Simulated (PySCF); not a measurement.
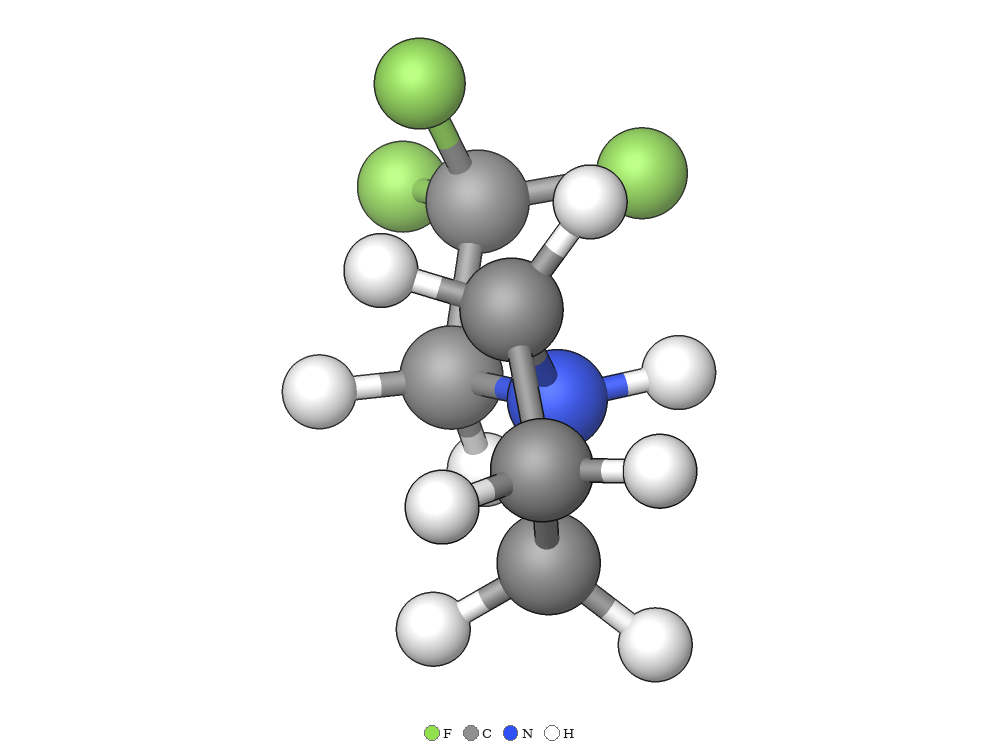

Rendered structure (ball-and-stick style).

The species has charge +1 and is a spin singlet. The computed structure is the end point of a GFN2-xTB optimisation. No frequency run is at hand to confirm it as a minimum.

Count the atoms of each element.

Answer. C5H9F3N(+), 18 atoms: 5 carbon, 9 hydrogen, 3 fluorine and 1 nitrogen.

Name some functional groups or characteristic bonds that it holds.

Answer. Among them: C–F bond.

Count the bonded pairs by element.

Answer. 8 C–H, 3 C–F, 3 C–C, 3 C–N, 1 N–H.

More results for the same structure follow; atom numbers are the same in all pictures, views and colours differ.

**Geometry**

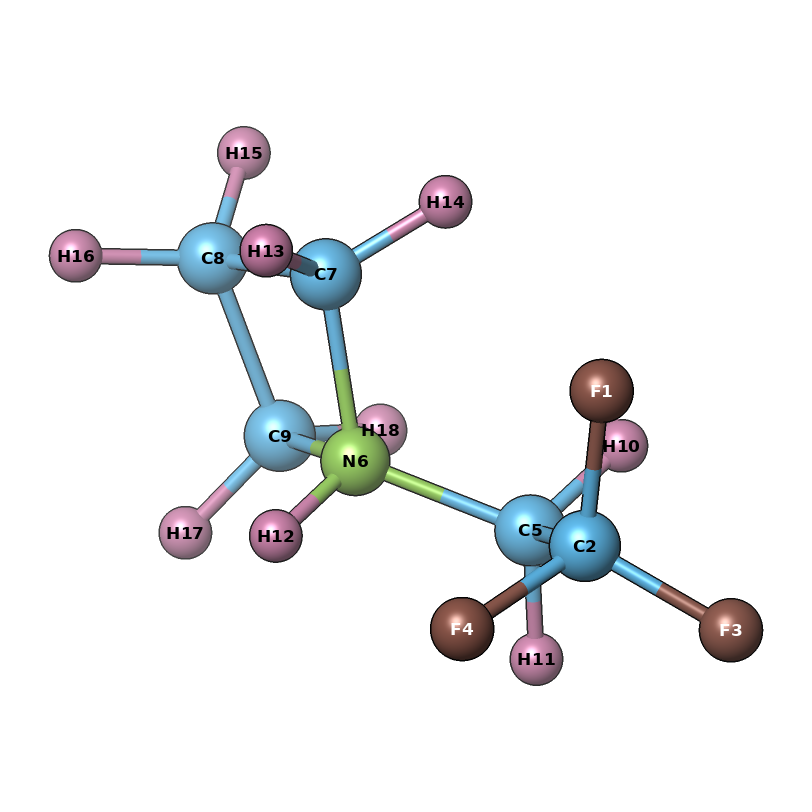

C5 lies behind C2. The molecule seen a little off the C2–C5 bond, C2 in front. Depth is shown by fading: the farther an atom, the more it takes the colour of the background. No frequency run is at hand to confirm it as a minimum.

What is the torsion angle F1–C2–C5–N6? The sign is positive where the front bond must turn clockwise to cover the back bond.

Answer. −67°, synclinal (gauche). The bonds about C2–C5 are staggered.

**NMR shielding**

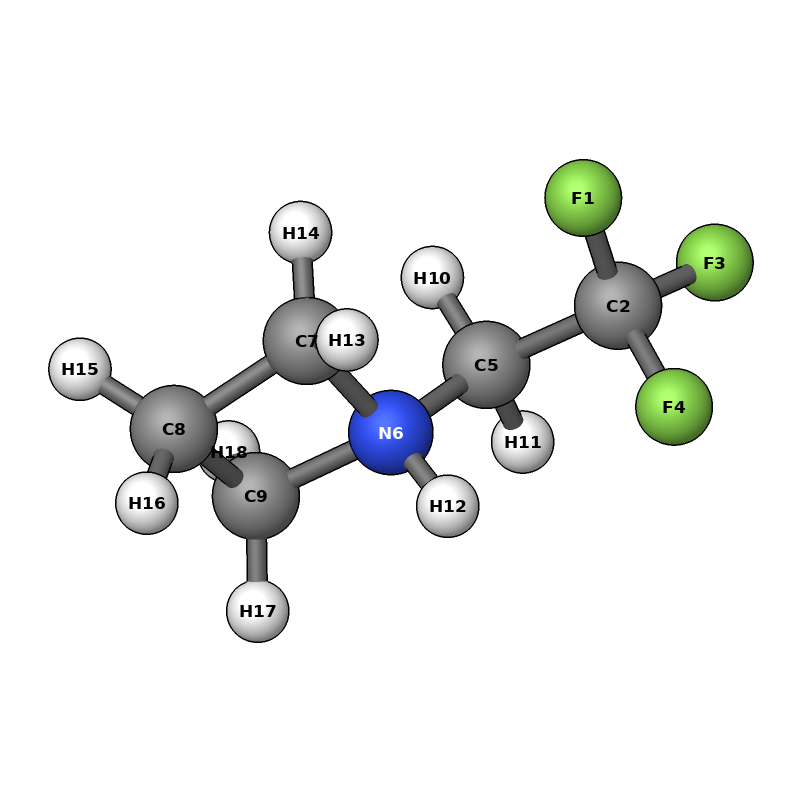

No frequency run is at hand to confirm it as a minimum. Properties computed with GIAO PBE0/pcSseg-1 NMR shielding, non-relativistic, gas phase (PySCF 2.14.0). Principal shieldings σ11 ≤ σ22 ≤ σ33, span Ω = σ33 − σ11, skew κ = 3(σiso − σ22)/Ω.

Give the shielding tensors of the N atoms.

| atom | σ11 | σ22 | σ33 | σiso | Ω | κ |
| --- | --- | --- | --- | --- | --- | --- |
| N6 | 184.4 | 208.4 | 209.7 | 200.8 | 25.4 | −0.90 |

Shieldings and span in ppm.

**Bond orders**

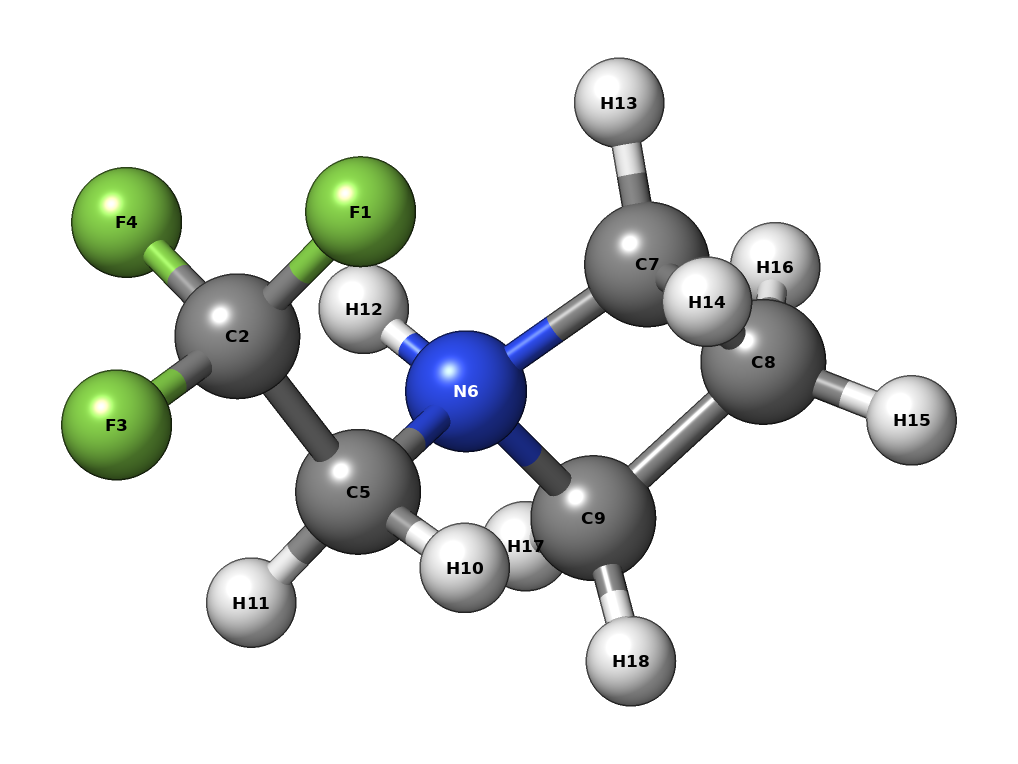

Every bond is drawn as one stick. No frequency run is at hand to confirm it as a minimum. Method: PBE0/pcSseg-1 (PySCF 2.14.0).

List the Mayer bond orders of F1–C2, C2–F3, C2–F4, C2–C5, C5–N6, N6–C7, N6–C9, C7–C8, C8–C9 (bonds between heavy atoms, one of each equivalent set).

```tsv
bond	Mayer order	length (Å)
F1–C2	1.01	1.334
C2–F3	1.06	1.317
C2–F4	0.99	1.340
C2–C5	1.00	1.541
C5–N6	0.86	1.467
N6–C7	0.83	1.501
N6–C9	0.84	1.497
C7–C8	1.02	1.532
C8–C9	1.02	1.532
```

**Electronic properties**

No frequency run is at hand to confirm it as a minimum. Method: PBE0/def2-SVPD, gas phase (PySCF 2.14.0). Excitations: vertical, linear response.

Predict the main results.

- HOMO energy (Kohn–Sham orbital): −14.88 eV
- LUMO energy (Kohn–Sham orbital): −4.39 eV
- HOMO–LUMO gap: 10.49 eV
- mean static polarisability: 62.1 bohr³
- lowest vertical singlet excitation: 9.18 eV
- its oscillator strength: 0.003
- brightest of the 6 lowest singlets: 9.27 eV
- its oscillator strength: 0.02

**Ring current**

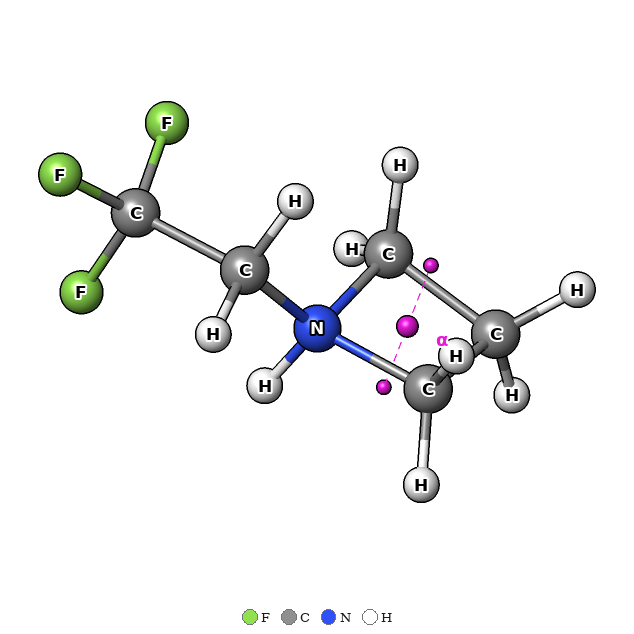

The small points mark where nucleus-independent chemical shifts (NICS) were computed: at the centre of each lettered ring and 1 Å above and below it. No frequency run is at hand to confirm it as a minimum. Level of theory: GIAO PBE0/pcSseg-1 NMR shielding, non-relativistic, gas phase (PySCF 2.14.0).

Give NICS(0), NICS(1) and the out-of-plane component NICS(1)zz for each ring (means of the two sides).

```
ring  members  NICS(0)  NICS(1)  NICS(1)zz
   α      C3N     −1.7     −0.1        3.8
```

Values in ppm.

Wall-clock times with 18 atoms in the input: PBE0/pcSseg-1 NMR shielding, 40 s; TDDFT PBE0/def2-SVPD, 71 s. They ran on one thread of Intel Xeon Platinum 8488C. Each time covers all that its run computed. The hosts were shared with other jobs.
